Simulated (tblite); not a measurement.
# Run report: C$_{2}$H$_{16}$N$_{2}$O$_{2}$Si$_{5}$, geometry relaxation (part 1 of 2)

- system: C$_{2}$H$_{16}$N$_{2}$O$_{2}$Si$_{5}$, SMILES C=C[SiH2]N[Si@@H](N[SiH2]O[SiH3])O[SiH3]
- method: GFN2-xTB geometry optimisation, gas phase (tblite 0.8.0)

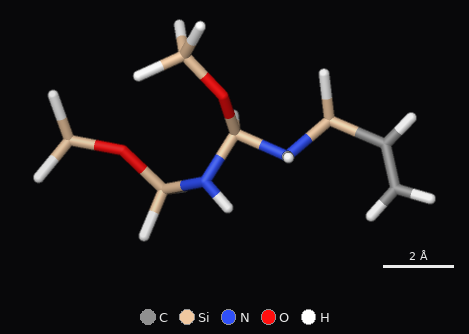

The structure as given in the input (stick view, seen at a tilt). Bond lengths as drawn: C–C 1.33 Å, C–H 1.08 to 1.10 Å, C–Si 1.85 Å, H–N 1.01 to 1.02 Å, H–Si 1.47 to 1.49 Å, N–Si 1.67 to 1.69 Å and O–Si 1.63 to 1.66 Å.

## The input
```
{"job": {"xc": "GFN2-xTB", "basis": "xTB", "kind": "relax"}, "charge": 0, "multiplicity": 1}
C     -4.482700     2.234300    -0.473600
C     -4.400000     0.976300    -0.051600
Si    -2.908500    -0.114400    -0.121500
N     -1.537400     0.869100    -0.014400
Si    -0.160000    -0.097200     0.044200
N      0.930000     1.134000    -0.255800
Si     2.150500     0.652000    -1.312900
O      3.136700    -0.415900    -0.529400
Si     4.613300    -1.127400    -0.760200
O      0.018100    -0.594500     1.588400
Si     0.935100    -1.658000     2.453900
H     -3.658000     2.754900    -0.929800
H     -5.427200     2.789200    -0.363400
H     -5.253900     0.493100     0.406400
H     -2.968900    -1.051300     1.010800
H     -2.905000    -0.833600    -1.402900
H     -1.569800     1.363500     0.879700
H     -0.182700    -1.181300    -0.969200
H      0.398000     1.878200    -0.684700
H      2.920000     1.860800    -1.664300
H      1.575700     0.069800    -2.536700
H      4.617400    -1.832500    -2.061600
H      4.868100    -2.094000     0.337100
H      5.661700    -0.094500    -0.762200
H      2.332100    -1.161800     2.592600
H      0.338800    -1.819100     3.813200
H      0.938600    -2.973500     1.780000
```

The first line tells a small driver script what to run in tblite; the rest is the geometry in Å.

Launch command:
```bash
OMP_NUM_THREADS=1 python <driver script> task.json out
```

## The program's output
```
step      E/eV     max force
  0    -961.00814    2.179
  1    -961.18898    0.831
  2    -961.27956    0.763
  3    -961.38573    0.802
  4    -961.46804    0.650
  5    -961.56723    0.638
  6    -961.65583    0.596
  7    -961.71220    0.525
  8    -961.74562    0.328
  9    -961.77186    0.354
 10    -961.80290    0.372
 11    -961.83267    0.393
 12    -961.85756    0.289
 13    -961.87609    0.319
 14    -961.88913    0.313
 15    -961.90023    0.228
 16    -961.90935    0.212
 17    -961.91586    0.211
 18    -961.92211    0.286
 19    -961.92824    0.258
 20    -961.93317    0.169
 21    -961.93734    0.180
 22    -961.94189    0.175
 23    -961.94698    0.157
 24    -961.95130    0.120
 25    -961.95450    0.119
 26    -961.95803    0.148
 27    -961.96185    0.156
 28    -961.96584    0.148
 29    -961.96917    0.134
 30    -961.97221    0.169
 31    -961.97513    0.180
 32    -961.97788    0.136
 33    -961.97990    0.106
 34    -961.98152    0.121
 35    -961.98333    0.100
 36    -961.98543    0.097
 37    -961.98771    0.116
 38    -961.99037    0.131
 39    -961.99350    0.151
 40    -961.99656    0.138
 41    -961.99896    0.081
 42    -962.00101    0.098
 43    -962.00326    0.116
 44    -962.00604    0.155
 45    -962.00912    0.128
 46    -962.01194    0.122
 47    -962.01421    0.094
 48    -962.01624    0.093
 49    -962.01848    0.096
 50    -962.02073    0.093
 51    -962.02281    0.157
 52    -962.02493    0.121
 53    -962.02780    0.145
 54    -962.03077    0.134
 55    -962.03386    0.144
 56    -962.03602    0.087
 57    -962.03714    0.067
 58    -962.03819    0.103
 59    -962.03982    0.121
 60    -962.04202    0.121
 61    -962.04439    0.132
 62    -962.04627    0.079
 63    -962.04853    0.126
 64    -962.05119    0.161
 65    -962.05427    0.143
 66    -962.05687    0.100
 67    -962.05919    0.081
 68    -962.06176    0.106
 69    -962.06510    0.151
 70    -962.06831    0.111
 71    -962.07071    0.189
 72    -962.07271    0.172
 73    -962.07463    0.144
 74    -962.07640    0.104
 75    -962.07781    0.071
 76    -962.07959    0.070
 77    -962.08088    0.087
 78    -962.08244    0.099
 79    -962.08392    0.145
 80    -962.08552    0.099
 81    -962.08732    0.090
 82    -962.08918    0.086
 83    -962.09067    0.127
 84    -962.09258    0.120
 85    -962.09557    0.149
 86    -962.09846    0.147
 87    -962.10173    0.188
 88    -962.10453    0.156
 89    -962.10825    0.121
 90    -962.11060    0.143
 91    -962.11403    0.160
 92    -962.11617    0.162
 93    -962.11823    0.122
 94    -962.11965    0.099
 95    -962.12151    0.099
 96    -962.12333    0.097
 97    -962.12579    0.108
 98    -962.12786    0.121
 99    -962.13005    0.097
100    -962.13144    0.077
101    -962.13272    0.083
102    -962.13413    0.092
103    -962.13586    0.088
104    -962.13747    0.088
105    -962.13887    0.090
106    -962.14018    0.088
107    -962.14149    0.091
108    -962.14267    0.076
109    -962.14374    0.077
110    -962.14483    0.068
111    -962.14597    0.083
112    -962.14701    0.072
113    -962.14776    0.058
114    -962.14833    0.054
115    -962.14896    0.076
116    -962.14974    0.082
117    -962.15026    0.047
118    -962.15058    0.033
119    -962.15058    0.033
120    -962.15073    0.028
121    -962.15131    0.051
122    -962.15153    0.051
123    -962.15189    0.037
124    -962.15208    0.040
125    -962.15228    0.033
126    -962.15246    0.039
127    -962.15268    0.033
128    -962.15292    0.035
129    -962.15319    0.042
130    -962.15348    0.044
131    -962.15378    0.042
132    -962.15411    0.038
133    -962.15449    0.049
134    -962.15490    0.044
135    -962.15536    0.055
136    -962.15593    0.059
137    -962.15668    0.063
138    -962.15759    0.071
139    -962.15854    0.069
140    -962.15942    0.060
141    -962.16029    0.063
142    -962.16128    0.073
143    -962.16240    0.080
144    -962.16358    0.072
145    -962.16475    0.074
146    -962.16590    0.076
147    -962.16697    0.069
148    -962.16796    0.072
149    -962.16857    0.157
150    -962.16966    0.075
151    -962.17050    0.070
152    -962.17151    0.050
153    -962.17197    0.051
154    -962.17294    0.060
155    -962.17382    0.077
156    -962.17478    0.066
157    -962.17543    0.045
158    -962.17593    0.042
159    -962.17635    0.069
160    -962.17678    0.067
161    -962.17720    0.048
162    -962.17770    0.064
163    -962.17825    0.058
164    -962.17889    0.053
165    -962.17938    0.045
166    -962.17977    0.040
167    -962.18021    0.058
168    -962.18080    0.061
169    -962.18143    0.057
170    -962.18198    0.053
171    -962.18250    0.057
172    -962.18316    0.063
173    -962.18404    0.067
174    -962.18495    0.065
175    -962.18577    0.072
176    -962.18658    0.061
177    -962.18784    0.101
178    -962.18932    0.121
179    -962.19137    0.103
180    -962.19270    0.072
181    -962.19340    0.047
182    -962.19385    0.068
183    -962.19443    0.068
184    -962.19537    0.062
185    -962.19604    0.047
186    -962.19639    0.035
187    -962.19670    0.038
188    -962.19698    0.034
189    -962.19725    0.033
190    -962.19749    0.031
191    -962.19772    0.038
192    -962.19798    0.033
193    -962.19828    0.034
194    -962.19858    0.033
195    -962.19883    0.039
196    -962.19903    0.035
197    -962.19926    0.031
198    -962.19955    0.039
199    -962.19989    0.043
200    -962.20019    0.045
201    -962.20045    0.039
202    -962.20071    0.036
203    -962.20105    0.044
204    -962.20144    0.041
205    -962.20183    0.042
206    -962.20227    0.051
207    -962.20281    0.047
208    -962.20343    0.058
209    -962.20406    0.065
210    -962.20467    0.066
211    -962.20531    0.061
212    -962.20603    0.059
213    -962.20676    0.061
214    -962.20742    0.064
215    -962.20806    0.047
216    -962.20859    0.051
217    -962.20941    0.064
218    -962.21026    0.065
219    -962.21097    0.044
220    -962.21142    0.039
221    -962.21184    0.054
222    -962.21243    0.064
223    -962.21346    0.068
224    -962.21442    0.044
225    -962.21509    0.061
226    -962.21594    0.083
227    -962.21684    0.079
228    -962.21770    0.055
229    -962.21836    0.068
230    -962.21893    0.076
231    -962.21959    0.085
232    -962.22039    0.094
233    -962.22175    0.078
234    -962.22294    0.087
235    -962.22447    0.091
236    -962.22587    0.077
237    -962.22703    0.071
238    -962.22791    0.102
239    -962.22923    0.118
240    -962.23076    0.078
241    -962.23255    0.067
242    -962.23345    0.069
243    -962.23500    0.096
244    -962.23617    0.093
245    -962.23750    0.070
246    -962.23869    0.077
247    -962.23976    0.078
248    -962.24034    0.079
249    -962.24120    0.067
250    -962.24181    0.050
251    -962.24252    0.043
252    -962.24300    0.057
253    -962.24362    0.045
254    -962.24415    0.055
255    -962.24474    0.044
256    -962.24519    0.049
257    -962.24563    0.042
258    -962.24612    0.047
259    -962.24671    0.071
260    -962.24734    0.076
261    -962.24794    0.056
262    -962.24851    0.041
263    -962.24906    0.047
264    -962.24959    0.055
265    -962.25006    0.041
266    -962.25045    0.041
267    -962.25080    0.035
268    -962.25114    0.037
269    -962.25143    0.040
270    -962.25169    0.037
271    -962.25193    0.035
272    -962.25214    0.026
273    -962.25237    0.035
274    -962.25260    0.028
275    -962.25282    0.034
276    -962.25307    0.032
277    -962.25340    0.037
278    -962.25377    0.038
279    -962.25412    0.036
280    -962.25442    0.028
281    -962.25465    0.026
282    -962.25485    0.025
283    -962.25503    0.026
284    -962.25523    0.031
285    -962.25546    0.038
286    -962.25570    0.038
287    -962.25591    0.026
288    -962.25605    0.021
289    -962.25615    0.020
290    -962.25628    0.028
291    -962.25642    0.025
292    -962.25655    0.024
293    -962.25664    0.022
294    -962.25671    0.022
295    -962.25678    0.022
296    -962.25687    0.026
297    -962.25696    0.019
298    -962.25705    0.017
299    -962.25712    0.025
300    -962.25721    0.029
301    -962.25732    0.032
302    -962.25742    0.021
303    -962.25749    0.016
304    -962.25755    0.018
305    -962.25761    0.025
306    -962.25769    0.027
307    -962.25777    0.018
308    -962.25784    0.020
309    -962.25790    0.019
310    -962.25796    0.021
311    -962.25804    0.024
312    -962.25813    0.023
313    -962.25821    0.018
314    -962.25827    0.017
315    -962.25835    0.016
316    -962.25844    0.021
317    -962.25854    0.019
318    -962.25862    0.018
319    -962.25868    0.012
320    -962.25872    0.014
321    -962.25877    0.015
322    -962.25883    0.019
323    -962.25890    0.018
324    -962.25895    0.016
325    -962.25899    0.018
326    -962.25903    0.018
327    -962.25908    0.017
328    -962.25911    0.011
329    -962.25914    0.010
330    -962.25916    0.012
331    -962.25920    0.018
332    -962.25924    0.017
333    -962.25928    0.013
334    -962.25931    0.013
335    -962.25933    0.012
336    -962.25935    0.013
337    -962.25938    0.013
338    -962.25940    0.014
339    -962.25943    0.011
340    -962.25946    0.011
341    -962.25948    0.011
342    -962.25950    0.010
343    -962.25952    0.013
344    -962.25955    0.012
345    -962.25959    0.015
346    -962.25963    0.016
347    -962.25966    0.014
348    -962.25969    0.014
349    -962.25972    0.016
350    -962.25976    0.013
351    -962.25980    0.016
352    -962.25983    0.015
353    -962.25987    0.012
354    -962.25990    0.011
355    -962.25994    0.012
356    -962.25997    0.016
357    -962.26000    0.016
358    -962.26003    0.012
359    -962.26006    0.013
360    -962.26010    0.013
361    -962.26013    0.012
362    -962.26017    0.011
363    -962.26020    0.011
364    -962.26023    0.012
365    -962.26026    0.013
366    -962.26029    0.012
367    -962.26031    0.011
368    -962.26034    0.012
369    -962.26037    0.014
370    -962.26042    0.015
371    -962.26046    0.012
372    -962.26049    0.011
373    -962.26051    0.010
374    -962.26054    0.012
375    -962.26057    0.013
376    -962.26060    0.009
377    -962.26062    0.008
378    -962.26063    0.007
379    -962.26065    0.008
380    -962.26066    0.007
381    -962.26067    0.006
382    -962.26068    0.007
383    -962.26070    0.008
384    -962.26071    0.007
385    -962.26072    0.006
386    -962.26073    0.006
387    -962.26074    0.007
388    -962.26075    0.006
389    -962.26075    0.005
390    -962.26076    0.005
391    -962.26077    0.007
392    -962.26077    0.008
393    -962.26078    0.007
394    -962.26079    0.005
395    -962.26080    0.004
396    -962.26080    0.005
397    -962.26081    0.007
398    -962.26082    0.006
399    -962.26082    0.006
400    -962.26083    0.005
401    -962.26083    0.006
402    -962.26084    0.007
403    -962.26085    0.007
404    -962.26086    0.008
405    -962.26086    0.007
406    -962.26087    0.006
407    -962.26088    0.007
408    -962.26089    0.010
409    -962.26090    0.011
410    -962.26092    0.011
411    -962.26093    0.009
412    -962.26095    0.009
413    -962.26097    0.009
414    -962.26099    0.011
415    -962.26101    0.013
416    -962.26103    0.014
417    -962.26106    0.014
418    -962.26108    0.012
419    -962.26111    0.013
420    -962.26113    0.010
421    -962.26115    0.011
422    -962.26118    0.013
423    -962.26122    0.012
424    -962.26126    0.013
425    -962.26129    0.013
426    -962.26131    0.013
427    -962.26133    0.014
428    -962.26136    0.010
429    -962.26140    0.010
430    -962.26142    0.012
431    -962.26146    0.013
432    -962.26148    0.010
433    -962.26150    0.010
434    -962.26152    0.009
435    -962.26154    0.009
436    -962.26156    0.009
437    -962.26157    0.007
438    -962.26158    0.007
439    -962.26160    0.007
440    -962.26161    0.006
441    -962.26162    0.006
442    -962.26163    0.006
443    -962.26164    0.008
444    -962.26165    0.009
445    -962.26165    0.005
446    -962.26166    0.005
447    -962.26167    0.006
448    -962.26168    0.006
449    -962.26169    0.007
450    -962.26171    0.007
451    -962.26172    0.007
452    -962.26172    0.006
453    -962.26173    0.006
454    -962.26174    0.007
455    -962.26175    0.007
456    -962.26175    0.006
457    -962.26176    0.006
458    -962.26177    0.007
459    -962.26177    0.007
460    -962.26178    0.007
461    -962.26179    0.005
462    -962.26180    0.005
463    -962.26180    0.005
464    -962.26181    0.007
465    -962.26182    0.006
466    -962.26182    0.005
467    -962.26183    0.004
```

## Trajectory as extended XYZ (Å, eV, eV/Å), 12 frames, from step=0 to step=467
```
27
Properties=species:S:1:pos:R:3:forces:R:3 step=0 energy=-961.00814
C    -4.4827    2.2343   -0.4736   -0.8490  -0.1830   0.3350
C    -4.4000    0.9763   -0.0516   -0.3100   0.5750   0.0230
Si   -2.9085   -0.1144   -0.1215   -1.0040  -0.9450  -0.1940
N    -1.5374    0.8691   -0.0144   -0.9460   0.8760   0.8210
Si   -0.1600   -0.0972    0.0442    0.2750  -2.0490   0.6890
N     0.9300    1.1340   -0.2558    0.7880   1.3540  -0.2180
Si    2.1505    0.6520   -1.3129    1.9460  -0.3200  -0.5600
O     3.1367   -0.4159   -0.5294    0.0810   0.1610  -0.6190
Si    4.6133   -1.1274   -0.7602   -0.3020   0.0030   0.0680
O     0.0181   -0.5945    1.5884    0.4370  -0.7430  -0.0360
Si    0.9351   -1.6580    2.4539    0.2590   0.0400   0.1300
H    -3.6580    2.7549   -0.9298   -0.0090  -0.0820   0.0530
H    -5.4272    2.7892   -0.3634    0.5880  -0.1530  -0.1640
H    -5.2539    0.4931    0.4064   -0.1740   0.2560  -0.1180
H    -2.9689   -1.0513    1.0108   -0.0890  -0.1350  -0.0860
H    -2.9050   -0.8336   -1.4029    0.0950   0.0030   0.0960
H    -1.5698    1.3635    0.8797   -0.0750   0.2790  -0.5330
H    -0.1827   -1.1813   -0.9692   -0.0670   0.1860   0.5450
H     0.3980    1.8782   -0.6847    0.3110   0.3190   0.2190
H     2.9200    1.8608   -1.6643   -0.0850  -0.2120   0.0970
H     1.5757    0.0698   -2.5367    0.2950  -0.1450   0.0760
H     4.6174   -1.8325   -2.0616   -0.0790   0.1730   0.2410
H     4.8681   -2.0940    0.3371   -0.3290   0.3390  -0.2140
H     5.6617   -0.0945   -0.7622   -0.1950  -0.0540  -0.0100
H     2.3321   -1.1618    2.5926   -0.4810  -0.0600  -0.1240
H     0.3388   -1.8191    3.8132   -0.0200   0.2620  -0.5490
H     0.9386   -2.9735    1.7800   -0.0620   0.2550   0.0340
27
Properties=species:S:1:pos:R:3:forces:R:3 step=42 energy=-962.00101
C    -4.5635    2.2647   -0.4078    0.0410   0.0250   0.0300
C    -4.6262    1.0146    0.0228   -0.0170   0.0220   0.0100
Si   -3.2298   -0.2572    0.0034   -0.0270   0.0260  -0.0230
N    -1.7216    0.5705    0.1320    0.0080  -0.0180   0.0050
Si   -0.1552   -0.1411   -0.0102    0.0290   0.0180  -0.0300
N     0.9323    1.0763   -0.5688    0.0700  -0.0680  -0.0100
Si    2.3593    0.8113   -1.4897    0.0110   0.0020  -0.0640
O     3.3067   -0.2955   -0.7804   -0.0120   0.0670   0.0250
Si    4.6600   -1.1829   -0.7104   -0.0530  -0.0120  -0.0080
O     0.3401   -0.6864    1.4329   -0.0030   0.0020   0.0100
Si    1.1406   -1.6772    2.4276   -0.0240  -0.0350   0.0070
H    -3.6520    2.6878   -0.7971    0.0590  -0.0150   0.0060
H    -5.4118    2.9346   -0.3887   -0.0020  -0.0320  -0.0150
H    -5.5868    0.6655    0.3814    0.0130  -0.0560   0.0380
H    -3.4384   -1.2398    1.0781   -0.0160   0.0360   0.0590
H    -3.2453   -0.9634   -1.2804    0.0300  -0.0290  -0.0620
H    -1.7506    1.4653    0.5906   -0.0210   0.0430   0.0030
H    -0.2271   -1.2667   -0.9227   -0.0050   0.0000  -0.0520
H     0.6945    2.0327   -0.3821   -0.0320   0.0240   0.0000
H     3.0789    2.0844   -1.5575   -0.0190  -0.0420   0.0320
H     2.0196    0.2550   -2.8002    0.0170   0.0250  -0.0060
H     4.7419   -1.9951   -1.9240   -0.0040  -0.0190  -0.0370
H     4.5069   -2.0048    0.4844   -0.0130   0.0160   0.0480
H     5.8165   -0.2848   -0.6522   -0.0380   0.0090   0.0310
H     2.5130   -1.2074    2.6202   -0.0350   0.0470  -0.0350
H     0.3547   -1.6125    3.6600    0.0220   0.0010   0.0390
H     1.1231   -3.0215    1.8508    0.0230  -0.0360   0.0000
27
Properties=species:S:1:pos:R:3:forces:R:3 step=84 energy=-962.09258
C    -4.3458    2.2452   -0.2790   -0.0100   0.0130   0.0610
C    -4.5319    0.9901    0.0999   -0.0290  -0.0010  -0.0380
Si   -3.2196   -0.3669    0.1589   -0.0070   0.0930   0.0120
N    -1.6997    0.4271   -0.0091    0.0100   0.0400   0.0260
Si   -0.1571   -0.2788   -0.3196   -0.0250  -0.0470   0.0540
N     0.8732    1.0735   -0.6251   -0.0670   0.0420  -0.0240
Si    2.3759    1.0106   -1.4615    0.0380   0.0120   0.0460
O     3.2353   -0.2301   -0.8979   -0.0070  -0.0200   0.0150
Si    4.3984   -1.2809   -0.5060   -0.0200   0.0080  -0.0250
O     0.3875   -1.1615    0.9226    0.0300   0.0400   0.0030
Si    1.2387   -1.5855    2.2307   -0.0560   0.0260  -0.0470
H    -3.3731    2.6176   -0.5657   -0.0480  -0.0480  -0.0140
H    -5.1467    2.9710   -0.3115    0.0200  -0.0190  -0.0050
H    -5.5381    0.6898    0.3711    0.0320   0.0080  -0.0040
H    -3.3417   -1.0869    1.4368    0.0030  -0.0300  -0.0250
H    -3.3957   -1.2758   -0.9805    0.0260  -0.0060   0.0530
H    -1.6871    1.3887    0.2926    0.0070  -0.0690   0.0030
H    -0.2765   -1.2529   -1.3923    0.0050   0.0230  -0.0590
H     0.4152    1.9708   -0.6528    0.0700  -0.0980  -0.0040
H     3.0763    2.2531   -1.1396    0.0160   0.0020  -0.0290
H     2.2069    0.7522   -2.8918    0.0320   0.0260  -0.0240
H     4.5629   -2.1884   -1.6438   -0.0070   0.0130  -0.0020
H     3.9512   -1.9701    0.7003    0.0390  -0.0260  -0.0240
H     5.6251   -0.5074   -0.2912   -0.0050  -0.0140   0.0060
H     2.4510   -0.7755    2.3477   -0.0550   0.0340   0.0310
H     0.3605   -1.3999    3.3865   -0.0330   0.0490   0.0280
H     1.5351   -3.0025    2.0323    0.0390  -0.0540  -0.0130
```

Run time: the GFN2-xTB geometry optimisation behind this (27 atoms in its input) took 7.9 s of wall time on one thread of Arm Neoverse V1. The host was shared with other jobs, which can slow a run.
